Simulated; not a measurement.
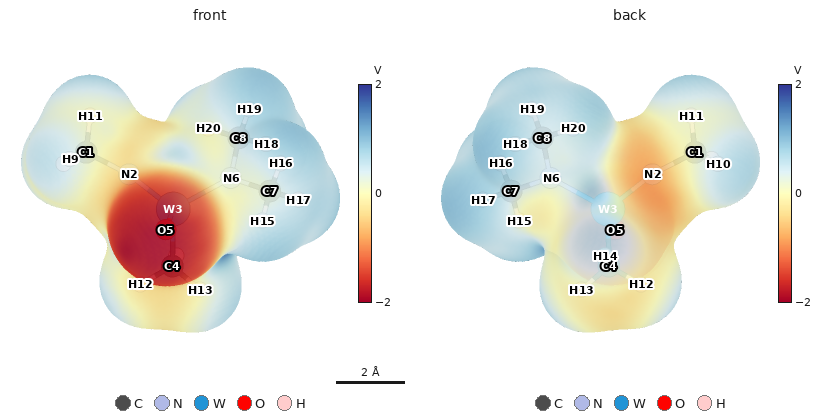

C$_{4}$H$_{12}$N$_{2}$OW. The molecular electrostatic potential painted on the density surface at 0.002 e/bohr³, seen from the front and from behind; the colour scale runs from red (negative) to blue (positive).

Geometry: PBE0-D4/def2-TZVP; core potentials replace the inner electrons of W.

Computed with RKS PBE0-D4/def2-TZVPP.

The calculation's input:

```
crystal:
  periodic: [false, false, false]
  atoms:
    - {symbol: C, position_ang: [1.869230, -2.542996, -0.532689]}
    - {symbol: N, position_ang: [1.113613, -1.341672, -0.491995]}
    - {symbol: W, position_ang: [0.815289, 0.325746, -0.020835]}
    - {symbol: C, position_ang: [0.866431, 1.416440, -1.851669]}
    - {symbol: O, position_ang: [2.028121, 1.003005, 0.990893]}
    - {symbol: N, position_ang: [-0.980713, 0.477237, 0.702201]}
    - {symbol: C, position_ang: [-1.312879, 1.585204, 1.577546]}
    - {symbol: C, position_ang: [-2.042298, -0.500497, 0.612754]}
    - {symbol: H, position_ang: [2.802307, -2.468576, 0.036966]}
    - {symbol: H, position_ang: [2.120093, -2.796826, -1.568372]}
    - {symbol: H, position_ang: [1.285030, -3.375983, -0.125939]}
    - {symbol: H, position_ang: [1.854090, 1.341805, -2.314040]}
    - {symbol: H, position_ang: [0.655733, 2.474567, -1.666831]}
    - {symbol: H, position_ang: [0.128549, 1.025728, -2.556714]}
    - {symbol: H, position_ang: [-0.478645, 2.284565, 1.659048]}
    - {symbol: H, position_ang: [-1.556613, 1.228472, 2.586173]}
    - {symbol: H, position_ang: [-2.181086, 2.132677, 1.191220]}
    - {symbol: H, position_ang: [-2.946509, -0.046660, 0.188517]}
    - {symbol: H, position_ang: [-2.299135, -0.890641, 1.606415]}
    - {symbol: H, position_ang: [-1.740609, -1.331603, -0.022630]}
basis:
  gaussian: {orbitals: def2-TZVPP}
hamiltonian: {xc: pbe0, dispersion: d4}
output: {orbitals: {seedname: orbitals}}
```

Run with:

```sh
dft run in.yaml --threads 4 --pin off --events-out ev --progress --plain --max-ram 66560MiB --backend cuda --devices 0, --max-vram 37GiB
```

Q: Which sites attract a positive test charge, and which a negative one?

A: A positive charge is drawn to the negative regions and a negative charge to the positive ones. The most negative region (about −1.9 V) lies over O5, the most positive (about +1.1 V) over W3. O5 is a likely acceptor of a hydrogen bond.

Time and hardware: the PBE0-D4/def2-TZVPP single point behind this (20 atoms in its input) needed 4.8 s (wall time) on one NVIDIA H100 GPU, with 4 threads of AMD EPYC 7R13. The host and GPU were shared, so the time is rough. The program was a development build.
